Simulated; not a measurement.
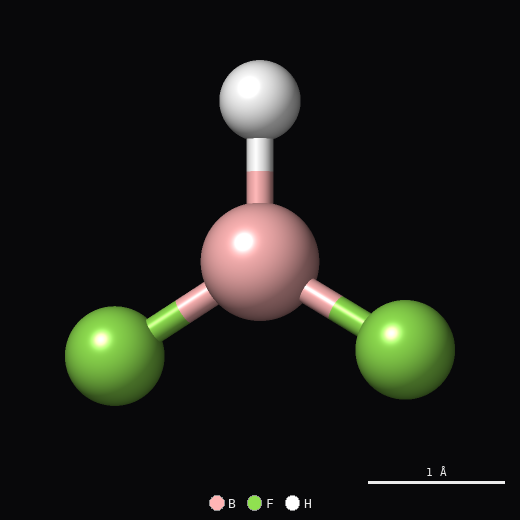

The picture shows a molecular structure as a ball-and-stick model. Every bond is drawn as one stick, whatever its order.

Computed geometry: PBE0-D4/def2-TZVP optimisation.

> Count the atoms of each element.

BF2H, 4 atoms: 1 boron, 2 fluorine and 1 hydrogen.

> How many atoms are distinct by symmetry?

3: 1 B, 2 F, 1 H.

> Give the symmetry (Schoenflies symbol).

C2v.

> Count the bonded pairs by element.

2 B–F, 1 B–H. Sticks follow a distance rule.

The parts below concern this one geometry. Atoms keep their numbers from picture to picture.

Geometry

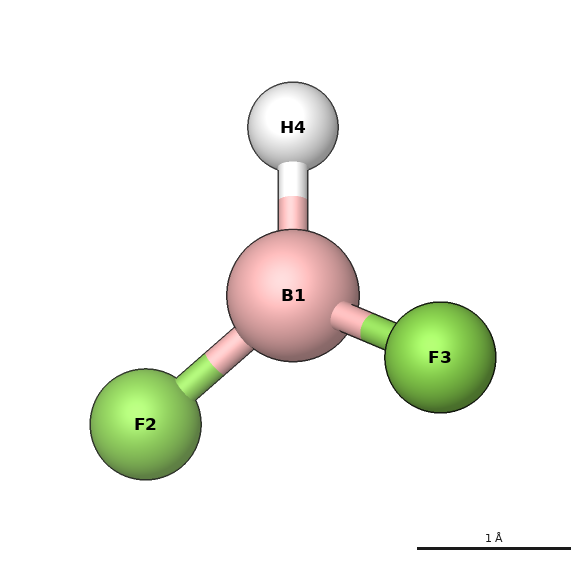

What are the angles F2–B1–F3, F2–B1–H4?

| angle | degrees |
| --- | --- |
| F2–B1–F3 | 118.1 |
| F2–B1–H4 | 121.0 |

Dipole moment

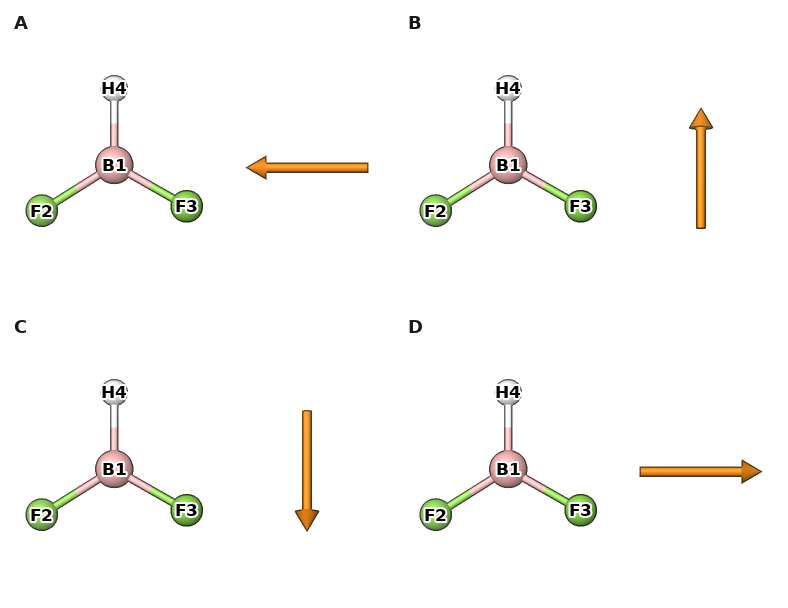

The same molecule four times, each with an arrow. Method: RKS PBE0-D4/def2-TZVP.

> Which arrow points along the dipole moment, from the negative to the positive end?

B. The dipole moment is 0.89 D; it points from the side of F2, F3 to the side of H4 (the outermost atoms at the two ends).

Electronic properties

Properties computed with RKS PBE0-D4/def2-TZVPP.

> What is the LUMO energy (Kohn–Sham orbital)?

−0.32 eV.

> Estimate the HOMO energy (Kohn–Sham orbital).

−10.86 eV.

Vibrations

Harmonic vibrations computed with RKS PBE0-D4/def2-TZVP at a stationary point of the same level.

> How many vibrational modes are there, and where do they lie?

6 modes: 539, 925, 1088, 1187, 1445, 2692 cm⁻¹.

Wall times with 4 atoms in the input: PBE0-D4/def2-TZVPP, 0.4 s; PBE0-D4/def2-TZVP relaxation, 3.2 s; PBE0-D4/def2-TZVP vibrational analysis, 5 s. They ran on 4 threads (processor not recorded). Each time covers all that its run computed. The program was a development build.
